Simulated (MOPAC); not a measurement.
**A workflow on C2H2FNO (SMILES OC1=C(F)N1)**

We compute a structure relaxation (singlet C2H2FNO, RM1), then the energy (triplet C, RM1), then the energy (doublet F, RM1), then the energy (doublet H, RM1), then the energy (quartet N, RM1), then a single-point energy (triplet O, RM1) of C2H2FNO and its partners. 

Program for the calculation: MOPAC 23.2.5.

### Step 1. Starting point

The species is C2H2FNO (7 atoms), meant as a singlet with charge 0. As SMILES, `OC1=C(F)N1`. Geometry: relaxed at GFN2-xTB. This is one conformer, not always the lowest. The run starts from this shape.

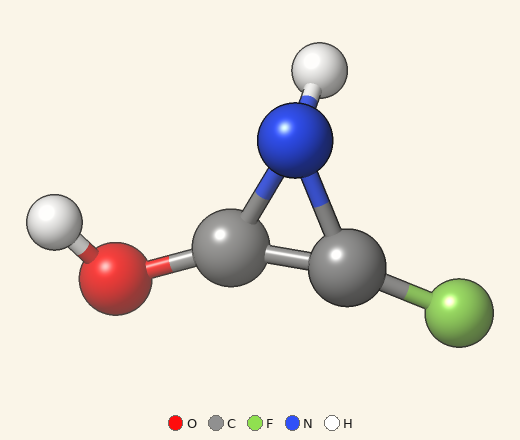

Viewed from a chosen angle; oxygen red, carbon grey, fluorine green, nitrogen blue, hydrogen white.

### Step 2. A structure relaxation at RM1 (run 1)

File calc.mop:

```
RM1 CYCLES=200 GNORM=0.1 SINGLET DISP AUX(PRECISION=6) T=10M THREADS=1
C2H2FNO optimise

O     -1.354220 +1     0.568360 +1     0.875950 +1
C     -0.420790 +1     0.063400 +1     0.112800 +1
C      0.060490 +1    -0.662550 +1    -0.841240 +1
F      0.132380 +1    -0.906840 +1    -2.133070 +1
N      1.025010 +1    -0.256370 +1     0.221620 +1
H     -1.054050 +1     0.640370 +1     1.793620 +1
H      1.611170 +1     0.553630 +1    -0.029680 +1
```

On the command line:

```bash
mopac calc.mop
```

calc.out:

```text
MOPAC v23.2.5
RM1 CALCULATION RESULTS
[...]
 *  GNORM      - EXIT WHEN GRADIENT NORM DROPS BELOW 0.100
[...]
           Empirical Formula: C2 H2 N O F  =     7 atoms
      MOLECULAR POINT GROUP   :   C1
[...]
 CYCLE:     1 TIME:   0.000 TIME LEFT: 10.00M  GRAD.:   121.580 HEAT:  17.54389
[...]
 CYCLE:    29 TIME:   0.000 TIME LEFT: 10.00M  GRAD.:     0.086 HEAT:  14.34745
[...]
     SCF FIELD WAS ACHIEVED
[...]
                              SUM =         14.34745 KCAL/MOL = FINAL HEAT OF FORMATION
          TOTAL ENERGY            =      -1288.39929 EV
          ELECTRONIC ENERGY       =      -3312.57448 EV
          CORE-CORE REPULSION     =       2024.17519 EV
          COSMO AREA              =         98.14 SQUARE ANGSTROMS
          COSMO VOLUME            =         79.21 CUBIC ANGSTROMS
          GRADIENT NORM           =          0.08597          =       0.03249 PER ATOM
          IONIZATION POTENTIAL    =          9.236379 EV
          HOMO LUMO ENERGIES (EV) =         -9.236  0.249
          NO. OF FILLED LEVELS    =         14
          MOLECULAR WEIGHT        =         75.0423         POINT GROUP:  C1
[...]
 DIPOLE           X         Y         Z       TOTAL
 POINT-CHG.    -0.617     0.581     1.276     1.531
 HYBRID         0.232     0.632    -0.343     0.756
 SUM           -0.384     1.214     0.933     1.578
[...]
 * JOB ENDED NORMALLY *
[...]
```

Run time: 0.08 s. Hardware: 1 thread of Arm Neoverse N1, shared host.

Steps, from the record of the run:

| step | energy from the first frame kept (eV) | largest force (eV/Å) |
| --- | --- | --- |
| 0 | 0.0000 | 4.0229 |
| 2 | -0.0788 | 0.6506 |
| 4 | -0.0910 | 1.1779 |
| 6 | -0.1001 | 0.7229 |
| 8 | -0.1096 | 0.6025 |
| 10 | -0.1207 | 0.2170 |
| 12 | -0.1242 | 0.1299 |
| 14 | -0.1284 | 0.2359 |
| 16 | -0.1359 | 0.2428 |
| 18 | -0.1377 | 0.1137 |
| 20 | -0.1382 | 0.0457 |
| 22 | -0.1385 | 0.0281 |
| 24 | -0.1386 | 0.0269 |
| 26 | -0.1386 | 0.0040 |
| 28 | -0.1386 | 0.0020 |

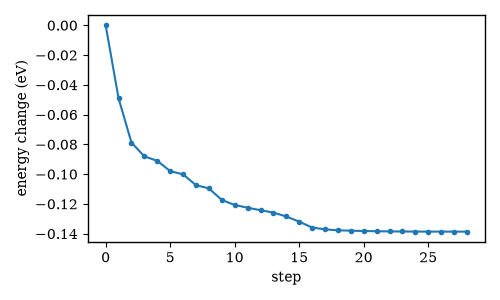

Energy along the run.

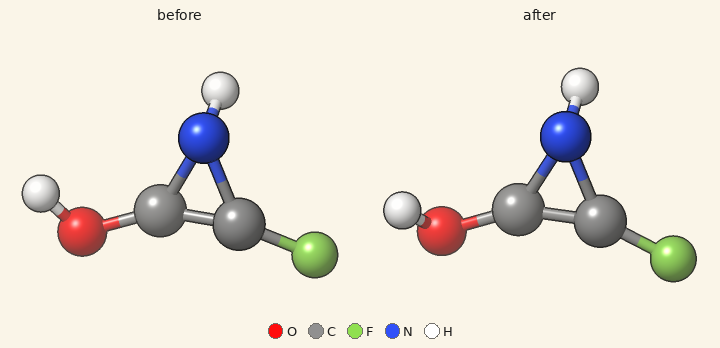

Before and after, at one scale.

After the run. Bond lengths: O1–C2 1.315 Å, C2–C3 1.309 Å, C3–F4 1.294 Å, C2–N5 1.505 Å, C3–N5 1.490 Å, O1–H6 0.973 Å, N5–H7 1.044 Å. Angles: O1–C2–C3 155.1°, O1–C2–N5 141.4°, C3–C2–N5 63.5°, C2–C3–F4 154.3°, C2–C3–N5 64.7°, F4–C3–N5 139.4°, C2–N5–C3 51.9°, C2–O1–H6 105.3°, C2–N5–H7 113.2°, C3–N5–H7 113.6°.

### Step 3. The C atom: the energy at RM1 (run 2)

File run.mop:

```
RM1 TRIPLET UHF DISP 1SCF AUX(PRECISION=6) T=10M THREADS=1
C energy

C      0.000000 1     0.000000 1     0.000000 1
```

Run the same way, it converges to -4.33154 Eh (log not shown).

### Step 4. The F atom: a single-point energy at RM1 (run 3)

File run.mop:

```
RM1 1SCF DOUBLET UHF DISP AUX(PRECISION=6) THREADS=1
F

F      0.000000 +1     0.000000 +1     0.000000 +1
```

Run the same way, it converges to -17.80856 Eh (log not shown).

### Step 5. The H atom: a single-point energy at RM1 (run 4)

File job.mop:

```
RM1 DISP 1SCF UHF AUX(PRECISION=6) THREADS=1
H charge 0

H      0.000000 +1     0.000000 +1     0.000000 +1
```

Run the same way, it converges to -0.43955 Eh (log not shown).

### Step 6. The N atom: a single-point energy at RM1 (run 5)

File input.mop:

```
RM1 DISP QUARTET 1SCF AUX(PRECISION=6) T=10M THREADS=1
RM1 energy

N 0.000000 1 0.000000 1 0.000000 1
```

Run the same way, it converges to -7.53683 Eh (log not shown).

### Step 7. The O atom: the energy at RM1 (run 6)

File mol.mop:

```
rm1 triplet uhf 1scf disp aux(precision=6) t=10m threads=1
O

O      0.000000 1     0.000000 1     0.000000 1
```

On the command line:

```bash
mopac mol.mop
```

mol.out:

```text
MOPAC v23.2.5
RM1 CALCULATION RESULTS
[...]
           Empirical Formula: O  =     1 atoms
      MOLECULAR POINT GROUP   :   R3
[...]
     SCF FIELD WAS ACHIEVED
[...]
                              SUM =         59.55900 KCAL/MOL = FINAL HEAT OF FORMATION
          TOTAL ENERGY            =       -312.04035 EV
          ELECTRONIC ENERGY       =       -312.04035 EV
          CORE-CORE REPULSION     =          0.00000 EV
          COSMO AREA              =         37.18 SQUARE ANGSTROMS
          COSMO VOLUME            =         21.31 CUBIC ANGSTROMS
          IONIZATION POTENTIAL    =         12.358939 EV
          ALPHA SOMO LUMO (EV)    =        -13.801
          BETA  SOMO LUMO (EV)    =        -12.359 -0.377
          NO. OF ALPHA ELECTRONS  =          4
          NO. OF BETA  ELECTRONS  =          2
          MOLECULAR WEIGHT        =         15.9994         POINT GROUP:  R3
[...]
                             CARTESIAN COORDINATES
   1    O        0.000000000     0.000000000     0.000000000
           Empirical Formula: O  =     1 atoms
      MOLECULAR POINT GROUP   :   R3
          ALPHA EIGENVALUES
 -34.91857 -15.24273 -15.24273 -13.80084
[...]
              NET ATOMIC CHARGES AND DIPOLE CONTRIBUTIONS
  ATOM NO.   TYPE          CHARGE      No. of ELECS.   s-Pop       p-Pop
    1          O           0.000000        6.0000     2.00000     4.00000
 DIPOLE           X         Y         Z       TOTAL
 POINT-CHG.     0.000     0.000     0.000     0.000
 HYBRID         0.000    -0.000     0.000     0.000
 SUM            0.000    -0.000     0.000     0.000
[...]
                    (S**2)  =    2.000000
[...]
 * JOB ENDED NORMALLY *
[...]
```

Run time: 0.04 s. Hardware: 1 thread of Arm Neoverse N1, shared host.

### Step 8. Summary of results

```
                           quantity           value
run 1, RM1: total energy at the end    -47.34780 Eh
          run 1, RM1: dipole moment          1.58 D
            run 1, RM1: HOMO energy        -9.24 eV
            run 1, RM1: LUMO energy         0.25 eV
          run 1, RM1: HOMO–LUMO gap         9.49 eV
      run 1, RM1: heat of formation   14.3 kcal/mol
               C atom: total energy     -4.33154 Eh
              C atom: dipole moment          0.00 D
       C atom: HOMO energy (α spin)        -9.18 eV
       C atom: LUMO energy (α spin)        -0.07 eV
          C atom: heat of formation  170.9 kcal/mol
                       C atom: ⟨S²⟩           2.000
               F atom: total energy    -17.80856 Eh
              F atom: dipole moment          0.00 D
       F atom: HOMO energy (α spin)       -16.86 eV
          F atom: heat of formation   18.9 kcal/mol
                       F atom: ⟨S²⟩           0.750
               H atom: total energy     -0.43955 Eh
       H atom: HOMO energy (α spin)       -11.96 eV
          H atom: heat of formation   52.1 kcal/mol
                       H atom: ⟨S²⟩           0.750
               N atom: total energy     -7.53683 Eh
              N atom: dipole moment          0.00 D
       N atom: HOMO energy (α spin)       -14.43 eV
          N atom: heat of formation  113.0 kcal/mol
                       N atom: ⟨S²⟩           3.750
```

What this shows: The optimisation (run 1, RM1) took 28 steps and changed the energy by -0.139 eV.
